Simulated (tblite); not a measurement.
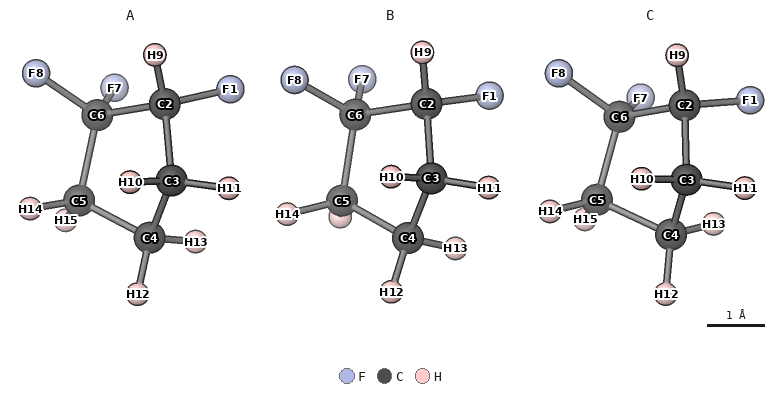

3 geometries from one relaxation of C5H7F3, in shuffled order. A ball-and-stick model, seen from a free direction.

All numbers below come from tblite 0.8.0, GFN2-xTB geometry optimisation, gas phase. 

### Put them in the order of the run, from the start to the converged end.

C, A, B. They are steps 0, 19, 60, at +41.6 kJ/mol, +1.78 kJ/mol relative to the last. After 60 geometry steps the energy has fallen by 41.6 kJ/mol. The largest moves after the best rigid fit, 0.47 Å, are those of F7 and H13. Largest moves by element: H 0.47 Å, F 0.47 Å, C 0.17 Å. Near-neighbour distances that change, for instance: C2–C6 1.500 → 1.546 Å, C6–F7 1.374 → 1.352 Å, C5–C6 1.511 → 1.532 Å, C2–H9 1.116 → 1.094 Å. Bond angles that change, for instance: F7–C6–F8 111.9° → 104.9°, C3–C4–C5 98.7° → 104.2°, C4–C5–C6 100.0° → 105.4°.

Cost: the GFN2-xTB geometry optimisation behind this (15 atoms in its input) needed 0.86 s (wall time) on one thread of Intel Xeon at 2.5 GHz, with a peak memory of 0.18 GiB. The host was shared with other jobs.
